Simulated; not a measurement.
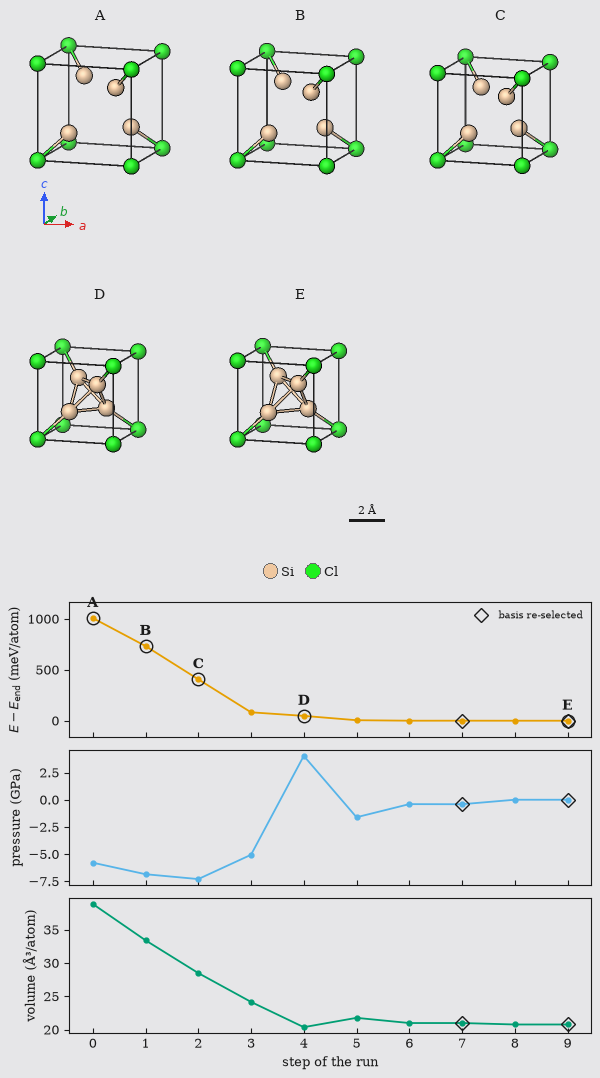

Frames of a relaxation of a crystal of Si₄Cl (a generated structure, set up in P-43m) (coarse preliminary run), marked on the history of the run. A ball-and-stick model of the cell of the calculation, seen slightly off an axis.

Level of theory: DFT PBE, scalar-relativistic, plane waves, PAW. Set-up: plane-wave cutoff 420 eV; k-point mesh 4 × 4 × 4; occupations gaussian; smearing width 0.1 eV; no spin polarisation; cell and atoms relaxed; force threshold 0.04 eV/Å; at most 70 steps.

Question: Describe the path.

Answer: The largest moves relative to the cell, 0.44 Å, are those of Si atoms. Cl stays in place. The volume changes by −46.5 %, with a = b = c 5.792 → 4.701 Å (−18.8 %). Among the contacts that change: Si–Si 4.096 → 2.611 Å, Cl–Si 2.508 → 2.472 Å. The space group stays P-43m (No. 215). After 7 accepted moves (9 points after the start) the energy has fallen by 1008 meV per atom. The largest force component goes from 0.26 to 0.0011 eV/Å. The pressure goes from −5.78 to 0.01 GPa. The SCF was repeated twice at an unchanged geometry on a basis and grid sized afresh for the cell, which shifted the energy by 0.2 meV per atom at most. Cost: 30 s on 1 thread of Arm Neoverse V1, with other jobs on the host, peak memory 0.34 GiB. Energy changes below include the shifts from bases selected anew. From step 0 to 1: Si atoms move most (0.12 Å), volume −14.0 %, energy −275 meV per atom. From step 1 to 2: Si atoms move most (0.13 Å), volume −14.7 %, energy −327 meV per atom. From step 2 to 4: Si atoms move most (0.31 Å), volume −28.5 %, energy −359 meV per atom. From step 4 to 9: Si atoms move most (0.10 Å), volume +2.0 %, energy −47.5 meV per atom.

```csv
step,"E − E(0), meV/atom","largest force component, eV/Å","pressure, GPa","volume, Å³/atom",note
0,0.00,0.2588,-5.78,38.868,
1,-274.91,0.4528,-6.84,33.413,
2,-601.43,0.6902,-7.29,28.497,
3,-925.59,0.4492,-5.05,24.168,
4,-960.69,0.6389,4.04,20.377,
5,-1003.21,0.0807,-1.60,21.776,
6,-1008.06,0.0270,-0.40,20.998,
7,-1007.89,0.0271,-0.41,20.998,"same geometry, new basis"
8,-1008.22,0.0011,0.01,20.779,
9,-1008.20,0.0011,0.01,20.779,"same geometry, new basis"
```
